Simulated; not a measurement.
**Molecular dynamics, with input and output: MoHCl₃F₄ (part 1 of 2)**

- system: MoHCl₃F₄
- method: RHF/def2-SVP

It belongs to a series of runs on one base structure; here: dynamics from the highest image of the converged band.

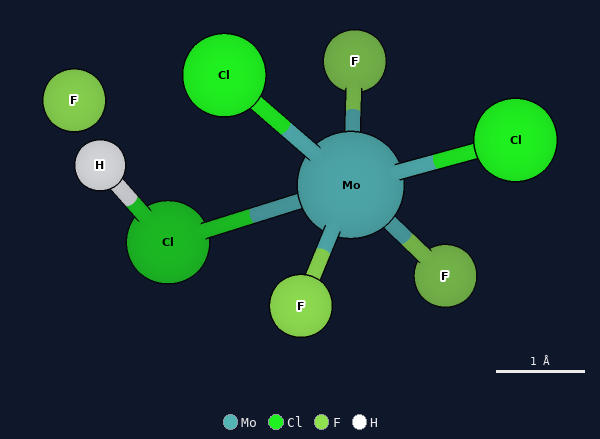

*The starting structure (ball-and-stick view, seen at a tilt). Sticks mark near contacts.*

Bond lengths as drawn: Cl–H 1.50 Å, Cl–Mo 2.27 to 2.64 Å and F–Mo 1.80 to 1.83 Å.

## Input
```yaml
crystal:
  periodic: [false, false, false]
  atoms:
    - { symbol: Mo, position_ang: [0.103214, -0.190864, -0.274717] }
    - { symbol: Cl, position_ang: [0.446849, -0.145319, 2.338158] }
    - { symbol: F, position_ang: [1.897195, -0.33924, -0.274378] }
    - { symbol: Cl, position_ang: [0.472788, 2.052851, -0.218716] }
    - { symbol: F, position_ang: [-1.588926, 0.223713, 0.178393] }
    - { symbol: F, position_ang: [-0.180068, -1.999068, -0.215998] }
    - { symbol: Cl, position_ang: [-0.213946, -0.332146, -2.550451] }
    - { symbol: F, position_ang: [0.772624, 2.413608, 1.672103] }
    - { symbol: H, position_ang: [0.659969, 1.324965, 2.157904] }
basis:
  gaussian: { orbitals: def2-SVP }
hamiltonian:
  xc: hf
md:
  timestep: 0.5
  n_steps: 91
  ensemble: nve
  temperature: 300.0
  initial_velocities: maxwell_boltzmann
  seed: 10359
```

Command:
```bash
dft run input.yaml --threads 4 --pin off --max-ram 5120MiB --backend cpu --events-out ev --progress --plain --runs-dir out
```

## The program's output
```
Engine: dft, x86_64-unknown-linux-gnu
Functional definition: HF
  exchange = exact_x
  correlation = 0
1494 factors; integrals over basis functions are off by at most 4.8e-4 eV
mean field evaluation 1: about -50147.1573 eV, gradient 8.4e1 eV
mean field evaluation 2: about -50147.4766 eV, gradient 8.4e1 eV
mean field evaluation 4: about -50159.9415 eV, gradient 4.8e1 eV
mean field evaluation 8: about -50164.6550 eV, gradient 3.7e0 eV
mean field evaluation 16: about -50164.9166 eV, gradient 7.9e-3 eV
mean field evaluation 32: about -50155.9675 eV, gradient 5.1e1 eV
mean field evaluation 64: about -50160.4066 eV, gradient 7.7e-1 eV
mean field evaluation 96: about -50164.9090 eV, gradient 1.7e0 eV
mean field -50164.91656558 eV, -1843.5266807832 hartree, gradient 1.2e-5 eV, S^2 0.000000; 0 other end points of the search recorded, 0 dependent functions left out
the calculation of the forces begins
reference -50164.91656558 eV, -1843.5266807832 hartree; 51, 51 occupied and 95, 95 virtual orbitals, 1494 factors
md step     0: t =     0.00 fs  T =   300.0 K  F+E_penalty+E_count = -50164.91656558 eV  E_kin = 0.271446 eV  conserved = -50164.64511958 eV  (146 SCF iters)
these checks for a lower state are left out or cut short: starts, cluster_reference, orbital_swaps, neighbouring_geometries, increment
1494 factors; integrals over basis functions are off by at most 4.8e-4 eV
mean field -50164.91632771 eV, -1843.5266720416 hartree, gradient 1.3e-5 eV, S^2 0.000000; 0 other end points of the search recorded, 0 dependent functions left out
the calculation of the forces begins
reference -50164.91632771 eV, -1843.5266720416 hartree; 51, 51 occupied and 95, 95 virtual orbitals, 1494 factors
md step     1: t =     0.50 fs  T =   299.7 K  F+E_penalty+E_count = -50164.91632771 eV  E_kin = 0.271209 eV  conserved = -50164.64511844 eV  (65 SCF iters)
[... from here on the SCF iterations and repeated set-up lines of each step are left out, up to the last step ...]
md step     2: t =     1.00 fs  T =   299.1 K  F+E_penalty+E_count = -50164.91573219 eV  E_kin = 0.270616 eV  conserved = -50164.64511607 eV  (67 SCF iters)
md step     3: t =     1.50 fs  T =   298.1 K  F+E_penalty+E_count = -50164.91481665 eV  E_kin = 0.269704 eV  conserved = -50164.64511218 eV  (67 SCF iters)
md step     4: t =     2.00 fs  T =   296.8 K  F+E_penalty+E_count = -50164.91364286 eV  E_kin = 0.268536 eV  conserved = -50164.64510660 eV  (67 SCF iters)
md step     5: t =     2.50 fs  T =   295.3 K  F+E_penalty+E_count = -50164.91230049 eV  E_kin = 0.267201 eV  conserved = -50164.64509955 eV  (68 SCF iters)
md step     6: t =     3.00 fs  T =   293.8 K  F+E_penalty+E_count = -50164.91091026 eV  E_kin = 0.265821 eV  conserved = -50164.64508939 eV  (66 SCF iters)
md step     7: t =     3.50 fs  T =   292.4 K  F+E_penalty+E_count = -50164.90963530 eV  E_kin = 0.264559 eV  conserved = -50164.64507600 eV  (65 SCF iters)
md step     8: t =     4.00 fs  T =   291.4 K  F+E_penalty+E_count = -50164.90869044 eV  E_kin = 0.263632 eV  conserved = -50164.64505837 eV  (64 SCF iters)
md step     9: t =     4.50 fs  T =   291.0 K  F+E_penalty+E_count = -50164.90835915 eV  E_kin = 0.263324 eV  conserved = -50164.64503511 eV  (66 SCF iters)
md step    10: t =     5.00 fs  T =   291.8 K  F+E_penalty+E_count = -50164.90901574 eV  E_kin = 0.264011 eV  conserved = -50164.64500458 eV  (69 SCF iters)
md step    11: t =     5.50 fs  T =   294.2 K  F+E_penalty+E_count = -50164.91115326 eV  E_kin = 0.266188 eV  conserved = -50164.64496489 eV  (68 SCF iters)
md step    12: t =     6.00 fs  T =   299.0 K  F+E_penalty+E_count = -50164.91541545 eV  E_kin = 0.270501 eV  conserved = -50164.64491440 eV  (87 SCF iters)
md step    13: t =     6.50 fs  T =   307.0 K  F+E_penalty+E_count = -50164.92262625 eV  E_kin = 0.277773 eV  conserved = -50164.64485282 eV  (67 SCF iters)
md step    14: t =     7.00 fs  T =   319.4 K  F+E_penalty+E_count = -50164.93380127 eV  E_kin = 0.289018 eV  conserved = -50164.64478339 eV  (65 SCF iters)
md step    15: t =     7.50 fs  T =   337.5 K  F+E_penalty+E_count = -50164.95011012 eV  E_kin = 0.305394 eV  conserved = -50164.64471590 eV  (68 SCF iters)
md step    16: t =     8.00 fs  T =   362.6 K  F+E_penalty+E_count = -50164.97273979 eV  E_kin = 0.328067 eV  conserved = -50164.64467323 eV  (68 SCF iters)
md step    17: t =     8.50 fs  T =   395.5 K  F+E_penalty+E_count = -50165.00257987 eV  E_kin = 0.357886 eV  conserved = -50164.64469432 eV  (87 SCF iters)
md step    18: t =     9.00 fs  T =   436.4 K  F+E_penalty+E_count = -50165.03966583 eV  E_kin = 0.394828 eV  conserved = -50164.64483737 eV  (66 SCF iters)
md step    19: t =     9.50 fs  T =   483.2 K  F+E_penalty+E_count = -50165.08237428 eV  E_kin = 0.437210 eV  conserved = -50164.64516477 eV  (90 SCF iters)
md step    20: t =    10.00 fs  T =   531.5 K  F+E_penalty+E_count = -50165.12659242 eV  E_kin = 0.480889 eV  conserved = -50164.64570388 eV  (69 SCF iters)
md step    21: t =    10.50 fs  T =   573.7 K  F+E_penalty+E_count = -50165.16545764 eV  E_kin = 0.519080 eV  conserved = -50164.64637798 eV  (77 SCF iters)
md step    22: t =    11.00 fs  T =   600.9 K  F+E_penalty+E_count = -50165.19066041 eV  E_kin = 0.543720 eV  conserved = -50164.64694010 eV  (80 SCF iters)
md step    23: t =    11.50 fs  T =   607.0 K  F+E_penalty+E_count = -50165.19619091 eV  E_kin = 0.549196 eV  conserved = -50164.64699533 eV  (78 SCF iters)
md step    24: t =    12.00 fs  T =   594.3 K  F+E_penalty+E_count = -50165.18399701 eV  E_kin = 0.537774 eV  conserved = -50164.64622316 eV  (82 SCF iters)
md step    25: t =    12.50 fs  T =   578.4 K  F+E_penalty+E_count = -50165.16811112 eV  E_kin = 0.523335 eV  conserved = -50164.64477634 eV  (79 SCF iters)
md step    26: t =    13.00 fs  T =   583.7 K  F+E_penalty+E_count = -50165.17165402 eV  E_kin = 0.528185 eV  conserved = -50164.64346934 eV  (79 SCF iters)
md step    27: t =    13.50 fs  T =   631.4 K  F+E_penalty+E_count = -50165.21459732 eV  E_kin = 0.571323 eV  conserved = -50164.64327435 eV  (82 SCF iters)
md step    28: t =    14.00 fs  T =   724.4 K  F+E_penalty+E_count = -50165.29982870 eV  E_kin = 0.655417 eV  conserved = -50164.64441186 eV  (83 SCF iters)
md step    29: t =    14.50 fs  T =   844.3 K  F+E_penalty+E_count = -50165.41010484 eV  E_kin = 0.763984 eV  conserved = -50164.64612060 eV  (78 SCF iters)
md step    30: t =    15.00 fs  T =   963.3 K  F+E_penalty+E_count = -50165.51900848 eV  E_kin = 0.871598 eV  conserved = -50164.64741016 eV  (79 SCF iters)
md step    31: t =    15.50 fs  T =  1058.5 K  F+E_penalty+E_count = -50165.60561229 eV  E_kin = 0.957791 eV  conserved = -50164.64782154 eV  (79 SCF iters)
md step    32: t =    16.00 fs  T =  1121.2 K  F+E_penalty+E_count = -50165.66195174 eV  E_kin = 1.014468 eV  conserved = -50164.64748342 eV  (79 SCF iters)
md step    33: t =    16.50 fs  T =  1155.0 K  F+E_penalty+E_count = -50165.69179944 eV  E_kin = 1.045036 eV  conserved = -50164.64676316 eV  (78 SCF iters)
md step    34: t =    17.00 fs  T =  1170.9 K  F+E_penalty+E_count = -50165.70545049 eV  E_kin = 1.059473 eV  conserved = -50164.64597770 eV  (78 SCF iters)
md step    35: t =    17.50 fs  T =  1182.0 K  F+E_penalty+E_count = -50165.71482805 eV  E_kin = 1.069517 eV  conserved = -50164.64531121 eV  (76 SCF iters)
md step    36: t =    18.00 fs  T =  1199.8 K  F+E_penalty+E_count = -50165.73041987 eV  E_kin = 1.085574 eV  conserved = -50164.64484596 eV  (77 SCF iters)
md step    37: t =    18.50 fs  T =  1232.5 K  F+E_penalty+E_count = -50165.75976602 eV  E_kin = 1.115150 eV  conserved = -50164.64461561 eV  (78 SCF iters)
md step    38: t =    19.00 fs  T =  1284.4 K  F+E_penalty+E_count = -50165.80676710 eV  E_kin = 1.162127 eV  conserved = -50164.64464031 eV  (173 SCF iters)
md step    39: t =    19.50 fs  T =  1355.4 K  F+E_penalty+E_count = -50165.87132470 eV  E_kin = 1.226350 eV  conserved = -50164.64497424 eV  (72 SCF iters)
md step    40: t =    20.00 fs  T =  1440.4 K  F+E_penalty+E_count = -50165.94890409 eV  E_kin = 1.303347 eV  conserved = -50164.64555711 eV  (73 SCF iters)
md step    41: t =    20.50 fs  T =  1529.9 K  F+E_penalty+E_count = -50166.03065686 eV  E_kin = 1.384254 eV  conserved = -50164.64640315 eV  (75 SCF iters)
md step    42: t =    21.00 fs  T =  1609.5 K  F+E_penalty+E_count = -50166.10376431 eV  E_kin = 1.456347 eV  conserved = -50164.64741722 eV  (73 SCF iters)
md step    43: t =    21.50 fs  T =  1663.1 K  F+E_penalty+E_count = -50166.15316816 eV  E_kin = 1.504792 eV  conserved = -50164.64837649 eV  (74 SCF iters)
md step    44: t =    22.00 fs  T =  1675.8 K  F+E_penalty+E_count = -50166.16526049 eV  E_kin = 1.516318 eV  conserved = -50164.64894261 eV  (73 SCF iters)
md step    45: t =    22.50 fs  T =  1641.1 K  F+E_penalty+E_count = -50166.13350947 eV  E_kin = 1.484892 eV  conserved = -50164.64861766 eV  (72 SCF iters)
md step    46: t =    23.00 fs  T =  1566.6 K  F+E_penalty+E_count = -50166.06476242 eV  E_kin = 1.417479 eV  conserved = -50164.64728308 eV  (73 SCF iters)
md step    47: t =    23.50 fs  T =  1475.7 K  F+E_penalty+E_count = -50165.98070911 eV  E_kin = 1.335271 eV  conserved = -50164.64543815 eV  (74 SCF iters)
md step    48: t =    24.00 fs  T =  1398.8 K  F+E_penalty+E_count = -50165.90987588 eV  E_kin = 1.265706 eV  conserved = -50164.64417018 eV  (74 SCF iters)
md step    49: t =    24.50 fs  T =  1356.4 K  F+E_penalty+E_count = -50165.87160808 eV  E_kin = 1.227287 eV  conserved = -50164.64432157 eV  (74 SCF iters)
md step    50: t =    25.00 fs  T =  1346.5 K  F+E_penalty+E_count = -50165.86402114 eV  E_kin = 1.218360 eV  conserved = -50164.64566103 eV  (74 SCF iters)
md step    51: t =    25.50 fs  T =  1348.4 K  F+E_penalty+E_count = -50165.86721671 eV  E_kin = 1.220080 eV  conserved = -50164.64713637 eV  (73 SCF iters)
md step    52: t =    26.00 fs  T =  1337.9 K  F+E_penalty+E_count = -50165.85839159 eV  E_kin = 1.210532 eV  conserved = -50164.64785946 eV  (71 SCF iters)
md step    53: t =    26.50 fs  T =  1301.5 K  F+E_penalty+E_count = -50165.82524816 eV  E_kin = 1.177607 eV  conserved = -50164.64764076 eV  (73 SCF iters)
md step    54: t =    27.00 fs  T =  1240.9 K  F+E_penalty+E_count = -50165.76961322 eV  E_kin = 1.122800 eV  conserved = -50164.64681328 eV  (69 SCF iters)
md step    55: t =    27.50 fs  T =  1168.7 K  F+E_penalty+E_count = -50165.70323688 eV  E_kin = 1.057467 eV  conserved = -50164.64576995 eV  (70 SCF iters)
md step    56: t =    28.00 fs  T =  1101.7 K  F+E_penalty+E_count = -50165.64163921 eV  E_kin = 0.996808 eV  conserved = -50164.64483110 eV  (71 SCF iters)
md step    57: t =    28.50 fs  T =  1055.5 K  F+E_penalty+E_count = -50165.59922910 eV  E_kin = 0.955079 eV  conserved = -50164.64415050 eV  (73 SCF iters)
md step    58: t =    29.00 fs  T =  1042.1 K  F+E_penalty+E_count = -50165.58668436 eV  E_kin = 0.942905 eV  conserved = -50164.64377913 eV  (72 SCF iters)
md step    59: t =    29.50 fs  T =  1067.8 K  F+E_penalty+E_count = -50165.60992553 eV  E_kin = 0.966207 eV  conserved = -50164.64371891 eV  (74 SCF iters)
md step    60: t =    30.00 fs  T =  1133.9 K  F+E_penalty+E_count = -50165.66992871 eV  E_kin = 1.025970 eV  conserved = -50164.64395873 eV  (71 SCF iters)
md step    61: t =    30.50 fs  T =  1236.0 K  F+E_penalty+E_count = -50165.76284381 eV  E_kin = 1.118357 eV  conserved = -50164.64448682 eV  (74 SCF iters)
md step    62: t =    31.00 fs  T =  1364.8 K  F+E_penalty+E_count = -50165.88019537 eV  E_kin = 1.234923 eV  conserved = -50164.64527241 eV  (71 SCF iters)
md step    63: t =    31.50 fs  T =  1506.4 K  F+E_penalty+E_count = -50166.00934145 eV  E_kin = 1.363047 eV  conserved = -50164.64629485 eV  (71 SCF iters)
md step    64: t =    32.00 fs  T =  1643.4 K  F+E_penalty+E_count = -50166.13440520 eV  E_kin = 1.486999 eV  conserved = -50164.64740609 eV  (72 SCF iters)
md step    65: t =    32.50 fs  T =  1757.7 K  F+E_penalty+E_count = -50166.23870350 eV  E_kin = 1.590372 eV  conserved = -50164.64833102 eV  (72 SCF iters)
md step    66: t =    33.00 fs  T =  1835.2 K  F+E_penalty+E_count = -50166.30918237 eV  E_kin = 1.660526 eV  conserved = -50164.64865677 eV  (72 SCF iters)
md step    67: t =    33.50 fs  T =  1872.9 K  F+E_penalty+E_count = -50166.34263963 eV  E_kin = 1.694632 eV  conserved = -50164.64800762 eV  (72 SCF iters)
md step    68: t =    34.00 fs  T =  1883.7 K  F+E_penalty+E_count = -50166.35082161 eV  E_kin = 1.704384 eV  conserved = -50164.64643729 eV  (71 SCF iters)
md step    69: t =    34.50 fs  T =  1894.3 K  F+E_penalty+E_count = -50166.35871378 eV  E_kin = 1.713980 eV  conserved = -50164.64473421 eV  (67 SCF iters)
md step    70: t =    35.00 fs  T =  1932.1 K  F+E_penalty+E_count = -50166.39223383 eV  E_kin = 1.748204 eV  conserved = -50164.64402976 eV  (74 SCF iters)
md step    71: t =    35.50 fs  T =  2007.6 K  F+E_penalty+E_count = -50166.46138831 eV  E_kin = 1.816494 eV  conserved = -50164.64489480 eV  (73 SCF iters)
md step    72: t =    36.00 fs  T =  2106.6 K  F+E_penalty+E_count = -50166.55274264 eV  E_kin = 1.906097 eV  conserved = -50164.64664560 eV  (70 SCF iters)
md step    73: t =    36.50 fs  T =  2200.2 K  F+E_penalty+E_count = -50166.63892587 eV  E_kin = 1.990796 eV  conserved = -50164.64813018 eV  (77 SCF iters)
md step    74: t =    37.00 fs  T =  2262.2 K  F+E_penalty+E_count = -50166.69555384 eV  E_kin = 2.046883 eV  conserved = -50164.64867097 eV  (78 SCF iters)
md step    75: t =    37.50 fs  T =  2280.7 K  F+E_penalty+E_count = -50166.71196750 eV  E_kin = 2.063661 eV  conserved = -50164.64830672 eV  (73 SCF iters)
md step    76: t =    38.00 fs  T =  2259.1 K  F+E_penalty+E_count = -50166.69155609 eV  E_kin = 2.044120 eV  conserved = -50164.64743615 eV  (79 SCF iters)
md step    77: t =    38.50 fs  T =  2210.1 K  F+E_penalty+E_count = -50166.64623375 eV  E_kin = 1.999775 eV  conserved = -50164.64645922 eV  (72 SCF iters)
md step    78: t =    39.00 fs  T =  2149.4 K  F+E_penalty+E_count = -50166.59044583 eV  E_kin = 1.944844 eV  conserved = -50164.64560157 eV  (72 SCF iters)
md step    79: t =    39.50 fs  T =  2091.3 K  F+E_penalty+E_count = -50166.53726743 eV  E_kin = 1.892294 eV  conserved = -50164.64497294 eV  (71 SCF iters)
md step    80: t =    40.00 fs  T =  2046.7 K  F+E_penalty+E_count = -50166.49648820 eV  E_kin = 1.851890 eV  conserved = -50164.64459824 eV  (77 SCF iters)
md step    81: t =    40.50 fs  T =  2022.0 K  F+E_penalty+E_count = -50166.47399887 eV  E_kin = 1.829524 eV  conserved = -50164.64447441 eV  (78 SCF iters)
md step    82: t =    41.00 fs  T =  2019.3 K  F+E_penalty+E_count = -50166.47170223 eV  E_kin = 1.827105 eV  conserved = -50164.64459755 eV  (78 SCF iters)
md step    83: t =    41.50 fs  T =  2036.4 K  F+E_penalty+E_count = -50166.48753920 eV  E_kin = 1.842571 eV  conserved = -50164.64496783 eV  (75 SCF iters)
md step    84: t =    42.00 fs  T =  2066.7 K  F+E_penalty+E_count = -50166.51554507 eV  E_kin = 1.869970 eV  conserved = -50164.64557540 eV  (89 SCF iters)
md step    85: t =    42.50 fs  T =  2099.6 K  F+E_penalty+E_count = -50166.54615781 eV  E_kin = 1.899794 eV  conserved = -50164.64636403 eV  (73 SCF iters)
md step    86: t =    43.00 fs  T =  2122.1 K  F+E_penalty+E_count = -50166.56731604 eV  E_kin = 1.920137 eV  conserved = -50164.64717889 eV  (266 SCF iters)
md step    87: t =    43.50 fs  T =  2121.3 K  F+E_penalty+E_count = -50166.56708596 eV  E_kin = 1.919361 eV  conserved = -50164.64772457 eV  (80 SCF iters)
md step    88: t =    44.00 fs  T =  2089.6 K  F+E_penalty+E_count = -50166.53825214 eV  E_kin = 1.890669 eV  conserved = -50164.64758303 eV  (72 SCF iters)
md step    89: t =    44.50 fs  T =  2030.8 K  F+E_penalty+E_count = -50166.48408530 eV  E_kin = 1.837515 eV  conserved = -50164.64657031 eV  (73 SCF iters)
md step    90: t =    45.00 fs  T =  1963.2 K  F+E_penalty+E_count = -50166.42122039 eV  E_kin = 1.776298 eV  conserved = -50164.64492283 eV  (74 SCF iters)
these checks for a lower state are left out or cut short: starts, cluster_reference, orbital_swaps, neighbouring_geometries, increment
1495 factors; integrals over basis functions are off by at most 5.7e-4 eV
mean field evaluation 1184: about -50165.8952 eV, gradient 2.2e0 eV
mean field -50166.37510116 eV, -1843.5802809773 hartree, gradient 2.6e-5 eV, S^2 0.000000; 0 other end points of the search recorded, 0 dependent functions left out
the calculation of the forces begins
reference -50166.37510116 eV, -1843.5802809773 hartree; 51, 51 occupied and 95, 95 virtual orbitals, 1495 factors
1495 factors; integrals over basis functions are off by at most 5.7e-4 eV
mean field evaluation 1216: about -50166.3746 eV, gradient 1.3e-1 eV
mean field evaluation 1248: about -50159.0720 eV, gradient 5.8e1 eV
mean field evaluation 1280: about -50164.6608 eV, gradient 2.3e-1 eV
mean field evaluation 1312: about -50154.2450 eV, gradient 1.0e1 eV
mean field evaluation 1344: about -50146.7226 eV, gradient 1.3e1 eV
mean field evaluation 1376: about -50164.8693 eV, gradient 1.9e1 eV
mean field -50166.37510116 eV, -1843.5802809773 hartree, gradient 2.6e-5 eV, S^2 0.000000; 2 other end points of the search recorded, 0 dependent functions left out
the calculation of the forces begins
reference -50166.37510116 eV, -1843.5802809773 hartree; 51, 51 occupied and 95, 95 virtual orbitals, 1495 factors
md step    91: t =    45.50 fs  T =  1913.7 K  F+E_penalty+E_count = -50166.37510116 eV  E_kin = 1.731560 eV  conserved = -50164.64354116 eV  (295 SCF iters)
```

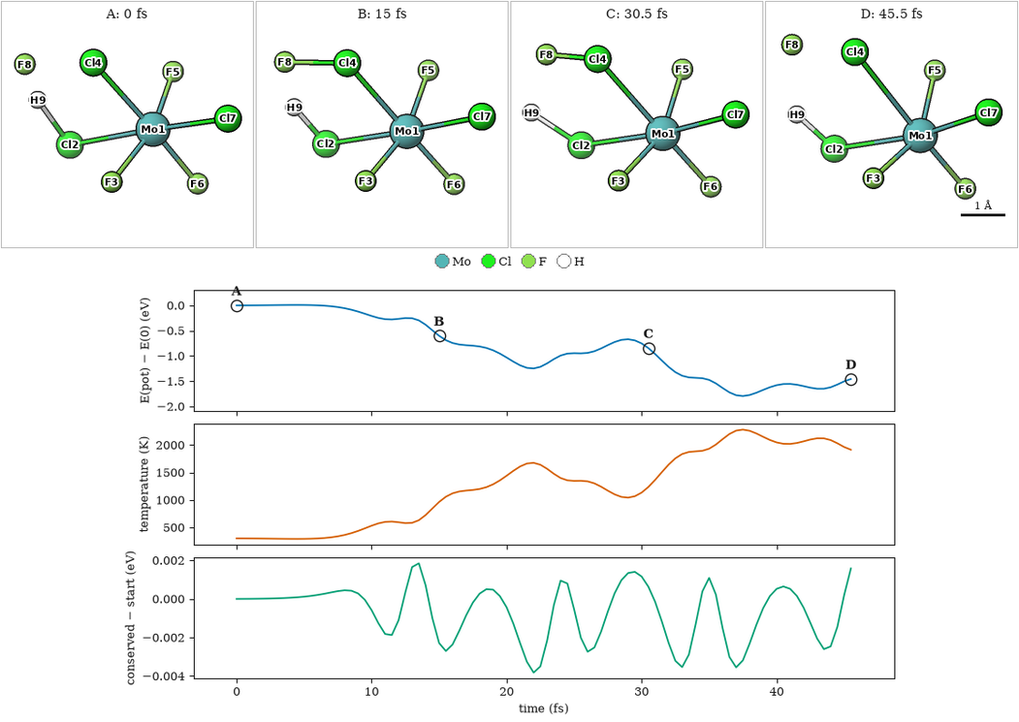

*Frames of the molecular dynamics (ball-and-stick, seen at a tilt) above the curves, on which the letters mark them.*

The trajectory kept here has 92 frames over 45.5 fs. The temperature starts at 300 K, ranges from 291 to 2281 K and averages 1738 K over the second half. The potential energy ends 1.459 eV below its first value. The conserved quantity stays within 0.0057 eV. After an unweighted best fit of the last frame on the first, the root-mean-square displacement is 0.38 Å, and H9 has moved furthest (0.77 Å).

The run behind this (9 atoms in its input) took 5.1 min of wall time on 4 threads of Intel Xeon Platinum 8259CL (Skylake/Cascade Lake), with a peak memory of 0.55 GiB. The host was shared with other jobs. The program was a development build.
